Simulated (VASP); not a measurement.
# Ta2Ge: structure and properties in VASP, part 2 of 4

Aim: relax Ta2Ge, then compute properties on the relaxed cell. The cell is generated by rule, not measured, and may not be a known phase.

VASP 6.6.1, plane waves and PAW; the level of theory is named at each step.

So far. Step 3 (Relaxing cell and atoms (PBEsol)): It ends with a largest force of 0.003 eV/Å and a pressure of 0.01 GPa.

### 4. Single point with fields (PBEsol)

Level of this step: PBEsol; plane waves and PAW (Ta_pv, Ge_d); invented cell (VASP).

A single point on the relaxed cell gives a clean self-consistent state, with density, ELF and potential written out.

Contents of INCAR:

```
SYSTEM = Ta2Ge
PREC = Accurate
ENCUT = 410
EDIFF = 1E-06
NELM = 100
ISMEAR = -1
SIGMA = 0.05
LREAL = .FALSE.
ALGO = Normal
GGA = PS
NBANDS = 24
LORBIT = 11
LWAVE = .FALSE.
LCHARG = .TRUE.
ISIF = 2
LELF = .TRUE.
LVHAR = .TRUE.
```

Contents of POSCAR:

```
Ta2Ge
1.0
    2.7236275156      0.0000000000      0.0000000000
    0.0000000000      2.7236275156      0.0000000000
    0.0000000000      0.0000000000      7.8794908950
Ta Ge
2 1
Direct
    0.5000000000      0.5000000000      0.1720717401
    0.5000000000      0.5000000000      0.8279282599
    0.5000000000      0.5000000000      0.5000000000
```

Contents of KPOINTS:

```
Automatic mesh
0
Gamma
10 10 4
0 0 0
```

Potentials, in the order of the species: Ta_pv and Ge_d (PBE family, release 64).

Launch:

```console
$ mpirun -np 1 vasp_std
```

What it wrote:

```text
[... set-up lines as in an earlier step ...]
 entering main loop
       N       E                     dE             d eps       ncg     rms          rms(c)
DAV:   1     0.281955806982E+03    0.28196E+03   -0.17468E+04  3464   0.261E+03
DAV:   2    -0.299225835461E+01   -0.28495E+03   -0.27718E+03  3296   0.582E+02
DAV:   3    -0.277064701300E+02   -0.24714E+02   -0.24388E+02  3624   0.122E+02
DAV:   4    -0.284578517112E+02   -0.75138E+00   -0.74184E+00  3568   0.219E+01
DAV:   5    -0.284754706876E+02   -0.17619E-01   -0.17616E-01  3864   0.349E+00    0.175E+01
DAV:   6    -0.278229473730E+02    0.65252E+00   -0.94737E-01  3504   0.678E+00    0.866E+00
DAV:   7    -0.276442175488E+02    0.17873E+00   -0.56547E-01  3408   0.576E+00    0.773E-01
DAV:   8    -0.276409499042E+02    0.32676E-02   -0.39041E-02  3680   0.132E+00    0.381E-01
DAV:   9    -0.276396191075E+02    0.13308E-02   -0.40280E-03  3584   0.522E-01    0.138E-01
DAV:  10    -0.276395381803E+02    0.80927E-04   -0.64023E-04  3664   0.193E-01    0.369E-02
DAV:  11    -0.276395373135E+02    0.86683E-06   -0.46174E-05  3872   0.648E-02    0.175E-02
DAV:  12    -0.276395364545E+02    0.85900E-06   -0.31230E-06  3064   0.170E-02
   1 F= -.27639536E+02 E0= -.27631947E+02  d E =-.151780E-01
```

The job ended after 48 s (1 MPI rank of Intel Xeon 6975P-C (Granite Rapids), shared host; peak memory 0.18 GiB).

OUTCAR, selected parts (step 4):

```text
  LATTYP: Found a simple tetragonal cell.
 ALAT       =     2.7236275156
 C/A-ratio  =     2.8930133984

The static configuration has the point symmetry D_4h.

 Found     63 irreducible k-points:

   ENCUT  =  410.0 eV  30.13 Ry    5.49 a.u.   4.50  4.50 13.01*2*pi/ulx,y,z

   NELECT =      36.0000    total number of electrons

 E-fermi :   5.2476

 k-point     1 :       0.0000    0.0000    0.0000
  band No.  band energies     occupation
    ...
     14      -0.4984      2.00000
     15       2.3815      2.00000
     16       2.6937      2.00000
     17       3.1978      2.00000
     18       3.4952      2.00000
     19       7.9945      0.00000
     20       7.9945      0.00000
     21       9.0779      0.00000
     22      10.0257      0.00000
     23      10.0257      0.00000
    ...

 k-point     2 :       0.1000    0.0000    0.0000
  band No.  band energies     occupation
    ...
     14      -0.2289      2.00000
     15       2.5907      2.00000
     16       2.9416      2.00000
     17       3.4982      2.00000
     18       3.5597      2.00000
     19       6.8522      0.00000
     20       8.0671      0.00000
     21       9.3598      0.00000
     22       9.7119      0.00000
     23      10.0721      0.00000
    ...

  Total        0.0312011      0.0312011      0.0425203      0.0000000     -0.0000000      0.0000000
  in kB        0.8552387      0.8552387      1.1655023      0.0000000     -0.0000000      0.0000000
  external PRESSURE =       0.9586599 kB  Pullay stress =       0.0000000 kB

  energy-cutoff  :      410.00
  volume of cell :       58.45
      direct lattice vectors                 reciprocal lattice vectors
     2.723627516  0.000000000  0.000000000     0.367157401  0.000000000  0.000000000
     0.000000000  2.723627516  0.000000000     0.000000000  0.367157401  0.000000000
     0.000000000  0.000000000  7.879490895     0.000000000  0.000000000  0.126911753

 POSITION                                       TOTAL-FORCE (eV/Angst)
 -----------------------------------------------------------------------------------
      1.36181      1.36181      1.35584         0.000000      0.000000     -0.003078
      1.36181      1.36181      6.52365         0.000000      0.000000      0.003078
      1.36181      1.36181      3.93975         0.000000      0.000000      0.000000
 -----------------------------------------------------------------------------------
    total drift:                                0.000000      0.000000      0.000000

  FREE ENERGIE OF THE ION-ELECTRON SYSTEM (eV)
  ---------------------------------------------------
  free  energy   TOTEN  =       -27.6395364545 eV

  energy  without entropy=      -27.6243584671  energy(sigma->0) =      -27.63194746

[... 5 parts as in an earlier step ...]

[... 6 further parts left out ...]
```

This step gave:

- SCF cycles: 12
- pressure: 0.09587 GPa

Valence electrons inside each PAW sphere by angular momentum. Sphere charges, by row:

```csv
atom,s (e),p (e),d (e),tot (e)
Ta1,0.404,6.111,2.471,8.986
Ta2,0.404,6.111,2.471,8.986
Ge3,1.197,1.139,10.04,12.37
```

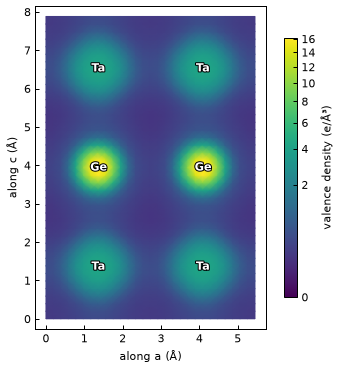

Valence density in the ac plane at fractional y = 0.500, with atoms of Ta and Ge within 0.2 Å of it. It is the smooth field of the valence electrons, not physical close to the nuclei. The colour scale is stretched toward low values.

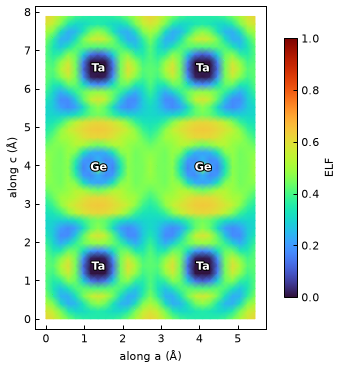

ELF in the ac plane at fractional y = 0.500, with atoms of Ta and Ge within 0.2 Å of it. It is the smooth field of the valence electrons, not physical close to the nuclei.

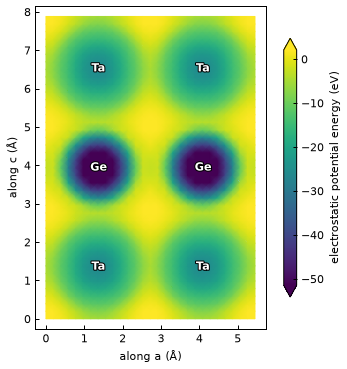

Electrostatic potential energy in the ac plane at fractional y = 0.500, with atoms of Ta and Ge within 0.2 Å of it. With pseudopotentials it is smooth inside the atoms' cores, unlike the true potential.

In this run the pressure is 0.10 GPa, small enough to go on.

### 5. Band structure (PBEsol)

Levels along the symmetry lines show where the bands peak and cross; KPOINTS_OPT computes them in the converged potential.

Contents of INCAR:

```
SYSTEM = Ta2Ge
PREC = Accurate
ENCUT = 410
EDIFF = 1E-06
NELM = 100
ISMEAR = -1
SIGMA = 0.05
LREAL = .FALSE.
ALGO = Normal
GGA = PS
NBANDS = 31
LORBIT = 11
LWAVE = .FALSE.
LCHARG = .FALSE.
```

POSCAR is that of step 4.

KPOINTS is that of step 4.

Contents of KPOINTS_OPT:

```
Line mode
16
Line-mode
Reciprocal
  0.00000000   0.00000000   0.00000000 GAMMA
  0.00000000   0.50000000   0.00000000 X

  0.00000000   0.50000000   0.00000000 X
  0.50000000   0.50000000   0.00000000 M

  0.50000000   0.50000000   0.00000000 M
  0.00000000   0.00000000   0.00000000 GAMMA

  0.00000000   0.00000000   0.00000000 GAMMA
  0.00000000   0.00000000   0.50000000 Z

  0.00000000   0.00000000   0.50000000 Z
  0.00000000   0.50000000   0.50000000 R

  0.00000000   0.50000000   0.50000000 R
  0.50000000   0.50000000   0.50000000 A

  0.50000000   0.50000000   0.50000000 A
  0.00000000   0.00000000   0.50000000 Z

  0.00000000   0.50000000   0.00000000 X
  0.00000000   0.50000000   0.50000000 R

  0.50000000   0.50000000   0.00000000 M
  0.50000000   0.50000000   0.50000000 A
```

Launch:

```console
$ mpirun -np 1 vasp_std
```

What it wrote:

```text
[... set-up lines as in an earlier step ...]
 entering main loop
       N       E                     dE             d eps       ncg     rms          rms(c)
DAV:   1     0.289959967090E+03    0.28996E+03   -0.16187E+04  4980   0.202E+03
DAV:   2    -0.533209481263E+00   -0.29049E+03   -0.27712E+03  4161   0.518E+02
DAV:   3    -0.277188332078E+02   -0.27186E+02   -0.26675E+02  4615   0.101E+02
DAV:   4    -0.284643475984E+02   -0.74551E+00   -0.74472E+00  4499   0.177E+01
DAV:   5    -0.284757037777E+02   -0.11356E-01   -0.11355E-01  4818   0.243E+00    0.175E+01
DAV:   6    -0.278230648798E+02    0.65264E+00   -0.67186E-01  4503   0.524E+00    0.864E+00
DAV:   7    -0.276447963515E+02    0.17827E+00   -0.42747E-01  4613   0.446E+00    0.785E-01
DAV:   8    -0.276410261534E+02    0.37702E-02   -0.29845E-02  4640   0.108E+00    0.398E-01
DAV:   9    -0.276396293411E+02    0.13968E-02   -0.30120E-03  4808   0.401E-01    0.139E-01
DAV:  10    -0.276395367323E+02    0.92609E-04   -0.53701E-04  4765   0.153E-01    0.358E-02
DAV:  11    -0.276395379388E+02   -0.12064E-05   -0.27790E-05  5206   0.448E-02    0.171E-02
DAV:  12    -0.276395364341E+02    0.15047E-05   -0.22720E-06  4022   0.148E-02    0.256E-03
DAV:  13    -0.276395363786E+02    0.55433E-07   -0.41893E-07  2639   0.761E-03
   1 F= -.27639536E+02 E0= -.27631947E+02  d E =-.151786E-01
 Start KPOINTS_OPT (optional k-point list driver)
k-point batch [1-63\144]
       N       E                     dE             ncg
DAV:   1    -0.111727352996E+05   -0.57914E+05     4968
DAV:   2    -0.303002889564E+05   -0.19128E+05     4075
DAV:   3    -0.321106712149E+05   -0.18104E+04     4670
DAV:   4    -0.321629880721E+05   -0.52317E+02     4400
DAV:   5    -0.321638540651E+05   -0.86599E+00     5108
DAV:   6    -0.321638760233E+05   -0.21958E-01     4447
DAV:   7    -0.321638769823E+05   -0.95894E-03     5409
DAV:   8    -0.321638769995E+05   -0.17204E-04     3946
DAV:   9    -0.321638770002E+05   -0.68020E-06     3125
[...]
k-point batch [127-144\144]
       N       E                     dE             ncg
DAV:   1     0.497430917980E+05   -0.32264E+05     1434
DAV:   2     0.445621826264E+05   -0.51809E+04     1145
DAV:   3     0.440835704930E+05   -0.47861E+03     1354
DAV:   4     0.440705182953E+05   -0.13052E+02     1222
DAV:   5     0.440702845004E+05   -0.23379E+00     1381
DAV:   6     0.440702783513E+05   -0.61491E-02     1263
DAV:   7     0.440702781007E+05   -0.25061E-03     1497
DAV:   8     0.440702780965E+05   -0.41607E-05     1100
DAV:   9     0.440702780963E+05   -0.23832E-06      804
```

Elapsed: 2.3 min, on 1 MPI rank; peak memory 0.23 GiB.

From OUTCAR (step 5):

```text
   k-points           NKPTS =     63   k-points in BZ     NKDIM =     63   number of bands    NBANDS=     31

   NELECT =      36.0000    total number of electrons

 E-fermi :   5.2476

 k-point     1 :       0.0000    0.0000    0.0000
  band No.  band energies     occupation
    ...
     14      -0.4984      2.00000
     15       2.3815      2.00000
     16       2.6938      2.00000
     17       3.1978      2.00000
     18       3.4953      2.00000
     19       7.9945      0.00000
     20       7.9945      0.00000
     21       9.0780      0.00000
     22      10.0258      0.00000
     23      10.0258      0.00000
    ...

  Total       -0.0048725     -0.0048725      0.0095024      0.0000000     -0.0000000      0.0000000
  in kB       -0.1335585     -0.1335585      0.2604650      0.0000000     -0.0000000      0.0000000
  external PRESSURE =      -0.0022173 kB  Pullay stress =       0.0000000 kB

 POSITION                                       TOTAL-FORCE (eV/Angst)
 -----------------------------------------------------------------------------------
      1.36181      1.36181      1.35584         0.000000      0.000000     -0.003249
      1.36181      1.36181      6.52365         0.000000      0.000000      0.003249
      1.36181      1.36181      3.93975         0.000000      0.000000     -0.000000
 -----------------------------------------------------------------------------------
    total drift:                                0.000000      0.000000      0.000000

  FREE ENERGIE OF THE ION-ELECTRON SYSTEM (eV)
  ---------------------------------------------------
  free  energy   TOTEN  =       -27.6395363786 eV

  energy  without entropy=      -27.6243577680  energy(sigma->0) =      -27.63194707

[... 8 parts as in an earlier step ...]

[... 8 further parts left out ...]
```

Spin-orbit coupling is off here; with elements this heavy it splits and shifts levels by tenths of an eV or more.

Numbers from this step:

* SCF cycles: 13
* bands: 31
* pressure: -2.22e-4 GPa

Electronic bands along the path, in eV, zero at the Fermi level; # counts the bands kept:

```csv
point,#4,#5,#6,#7,#8,#9,#10,#11
Γ,-2.87,-2.55,-2.05,-1.75,2.75,2.75,3.83,4.78
X,-2.53,-2.42,-1.25,-1.01,-0.25,2.41,2.48,2.89
M,-2.82,-2.82,-0.16,-0.16,0.59,0.59,0.76,1.61
Γ,-2.87,-2.55,-2.05,-1.75,2.75,2.75,3.83,4.78
Z,-3.54,-2.55,-2.05,-1.15,2.93,2.93,3.59,4.32
R,-3.45,-1.82,-1.82,0.51,1.07,2.25,2.48,2.89
A,-2.28,-2.28,-1.75,-1.75,-1.35,2.44,2.44,4.49
Z,-3.54,-2.55,-2.05,-1.15,2.93,2.93,3.59,4.32
jump to X,-2.53,-2.42,-1.25,-1.01,-0.25,2.41,2.48,2.89
R,-3.45,-1.82,-1.82,0.51,1.07,2.25,2.48,2.89
jump to M,-2.82,-2.82,-0.16,-0.16,0.59,0.59,0.76,1.61
A,-2.28,-2.28,-1.75,-1.75,-1.35,2.44,2.44,4.49
```

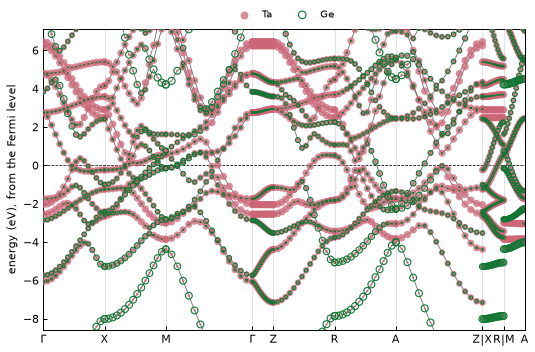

Electronic bands along the path; dots are coloured as in the legend, and their area grows with the weight.

There is no gap at this level.

### 6. Total and projected DOS (PBEsol)

Here the states are counted by energy and projected on the atoms. The mesh is finer than in the run before.

INCAR: that of step 5 with these lines changed.

```diff
@@ -5,3 +5,3 @@
 NELM = 100
-ISMEAR = -1
+ISMEAR = -5
 SIGMA = 0.05
@@ -14 +14,2 @@
 LCHARG = .FALSE.
+NEDOS = 2001
```

POSCAR is that of step 5.

Contents of KPOINTS:

```
Automatic mesh
0
Gamma
14 14 5
0 0 0
```

Launch:

```console
$ mpirun -np 1 vasp_std
```

What it wrote:

```text
[... set-up lines as in an earlier step ...]
 entering main loop
       N       E                     dE             d eps       ncg     rms          rms(c)
DAV:   1     0.290492159177E+03    0.29049E+03   -0.16272E+04  8638   0.202E+03
DAV:   2    -0.653459546989E+00   -0.29115E+03   -0.27793E+03  7009   0.523E+02
DAV:   3    -0.277034780746E+02   -0.27050E+02   -0.26580E+02  7923   0.101E+02
DAV:   4    -0.284595010644E+02   -0.75602E+00   -0.75524E+00  7652   0.179E+01
DAV:   5    -0.284711148962E+02   -0.11614E-01   -0.11615E-01  8336   0.244E+00    0.175E+01
DAV:   6    -0.278226833241E+02    0.64843E+00   -0.65484E-01  7709   0.525E+00    0.867E+00
DAV:   7    -0.276481966201E+02    0.17449E+00   -0.43303E-01  7987   0.446E+00    0.734E-01
DAV:   8    -0.276442789444E+02    0.39177E-02   -0.27558E-02  7970   0.105E+00    0.386E-01
DAV:   9    -0.276427533664E+02    0.15256E-02   -0.28625E-03  8303   0.396E-01    0.129E-01
DAV:  10    -0.276426130769E+02    0.14029E-03   -0.44746E-04  8061   0.133E-01    0.362E-02
DAV:  11    -0.276426287668E+02   -0.15690E-04   -0.24492E-05  8868   0.437E-02    0.157E-02
DAV:  12    -0.276426344326E+02   -0.56657E-05   -0.14515E-06  5557   0.991E-03    0.234E-03
DAV:  13    -0.276426335536E+02    0.87898E-06   -0.47499E-07  4587   0.861E-03
   1 F= -.27642634E+02 E0= -.27642634E+02  d E =0.000000E+00
 -----------------------------------------------------------------------------
|                                                                             |
|           W    W    AA    RRRRR   N    N  II  N    N   GGGG   !!!           |
|           W    W   A  A   R    R  NN   N  II  NN   N  G    G  !!!           |
|           W    W  A    A  R    R  N N  N  II  N N  N  G       !!!           |
|           W WW W  AAAAAA  RRRRR   N  N N  II  N  N N  G  GGG   !            |
|           WW  WW  A    A  R   R   N   NN  II  N   NN  G    G                |
|           W    W  A    A  R    R  N    N  II  N    N   GGGG   !!!           |
|                                                                             |
|     Tetrahedron method does not include variations of the Fermi             |
|     occupations, so forces and stress will be inaccurate. We suggest        |
|     using a different smearing scheme ISMEAR = 1 or 2 for metals in         |
|     relaxations.                                                            |
|                                                                             |
 -----------------------------------------------------------------------------
```

Run time: 72 s. Hardware: 1 MPI rank; peak memory 0.24 GiB.

From OUTCAR (step 6):

```text
   k-points           NKPTS =    108   k-points in BZ     NKDIM =    108   number of bands    NBANDS=     31

   NELECT =      36.0000    total number of electrons

 E-fermi :   5.2565

 k-point     1 :       0.0000    0.0000    0.0000
  band No.  band energies     occupation
    ...
     14      -0.5010      2.00000
     15       2.3789      2.00000
     16       2.7067      2.00000
     17       3.2104      2.00000
     18       3.4972      2.00000
     19       7.9992      0.00000
     20       7.9992      0.00000
     21       9.0763      0.00000
     22      10.0304      0.00000
     23      10.0304      0.00000
    ...

  Total        0.0622686      0.0622686     -0.4957523      0.0000000     -0.0000000      0.0000000
  in kB        1.7068148      1.7068148    -13.5888194      0.0000000     -0.0000000      0.0000000
  external PRESSURE =      -3.3917299 kB  Pullay stress =       0.0000000 kB

 POSITION                                       TOTAL-FORCE (eV/Angst)
 -----------------------------------------------------------------------------------
      1.36181      1.36181      1.35584        -0.000000      0.000000     -0.064083
      1.36181      1.36181      6.52365         0.000000      0.000000      0.064083
      1.36181      1.36181      3.93975         0.000000      0.000000      0.000000
 -----------------------------------------------------------------------------------
    total drift:                                0.000000      0.000000      0.000000

  FREE ENERGIE OF THE ION-ELECTRON SYSTEM (eV)
  ---------------------------------------------------
  free  energy   TOTEN  =       -27.6426335536 eV

  energy  without entropy=      -27.6426335536  energy(sigma->0) =      -27.64263355

[... 6 parts as in an earlier step ...]

[... 10 further parts left out ...]
```

With tetrahedra the forces and stress of a metal are not exact derivatives of the energy.

This step gave:

* irreducible k-points: 108
* Fermi energy: 5.256 eV
* pressure: -0.3392 GPa
* DOS at the Fermi level: 1.129 states/eV/cell

The density of states has structure finer than the step of the table below, so its rows give means over 1 eV, whole bins alone (the curve runs from -12.0 to 3.22 eV). Peaks (eV: height): total -2.9: 3.36, -1.9: 3.62, -1.3: 4.20, 3.0: 5.66; Ta d -1.9: 2.03, -1.4: 2.28, 3.0: 3.91; Ge p -2.9: 0.318, -1.2: 0.266, -0.7: 0.256, 1.4: 0.254; Ge s -8.0: 0.324, 1.6: 0.0896.

States under -12.0 eV and over 3.2 eV are left out. Table of density of states by energy, zero at the Fermi level; means over each step; values in states/eV/cell:

```csv
energy (eV),total,Ta d,Ge p,Ge s
-11,0.332,0.00399,0.00583,0.175
-10,0.345,0.00614,0.0140,0.177
-9,0.376,0.00908,0.0198,0.194
-8,0.461,0.0148,0.0217,0.251
-7,0.293,0.00999,0.0207,0.126
-6,0.372,0.0127,0.0274,0.0762
-5,0.708,0.0639,0.0963,0.0524
-4,1.22,0.232,0.161,0.0189
-3,2.58,0.864,0.257,0.0352
-2,2.92,1.47,0.213,0.0383
-1,3.15,1.63,0.229,0.0222
0,1.86,0.932,0.121,0.0238
1,2.60,1.41,0.186,0.0384
2,2.50,1.41,0.177,0.0442
```

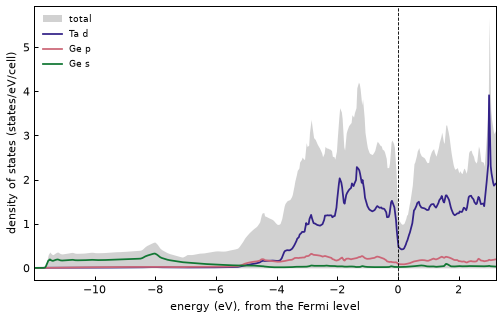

Density of states, plotted against energy.

Force by atom:

```csv
atom,x (eV/Å),y (eV/Å),z (eV/Å),size
Ta1,0.0000,0.0000,-0.0641,0.0641
Ta2,0.0000,0.0000,0.0641,0.0641
Ge3,0.0000,0.0000,0.0000,0.0000
```

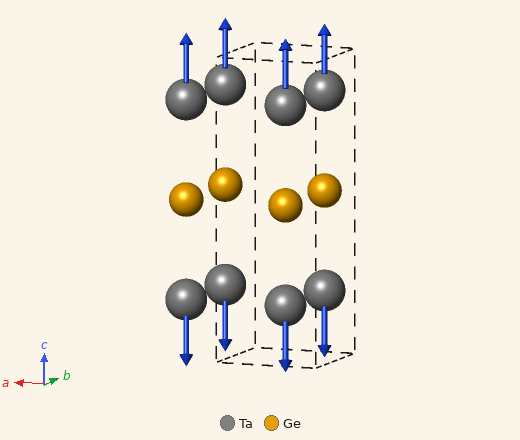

Force as arrows, the longest 0.0641 eV/Å. 2×2×1 cells are drawn.

The finer mesh and the other smearing move the Fermi level by +0.01 eV from the 10×10×4 run, a small shift, which tests the Fermi level alone. Of the states within 0.3 eV of the Fermi level, the largest shares in the PAW spheres are Ta d 49 % and Ge p 6 %. The rest lies in smaller channels or between the spheres.

(Part 2 of 4 ends here.)

[Lines on the potential files, build, host, timing and source positions are cut from VASP's logs without a mark.]

[Logs are printed without paths, hosts, clocks, repeated set-up lines and the standing remarks that a program may print on its own settings, such as how far it seeks lower states.]

[Hosts, paths, dates, database ids (printed as entryN), source tags and the programs' standing remarks are cut or masked in the printed files.]

[A measured line is paired with the nearest computed mode of its activity, which favours agreement.]

[In band tables of VASP the shares of atoms and orbitals are scaled to a sum of 1 inside the atoms' spheres.]
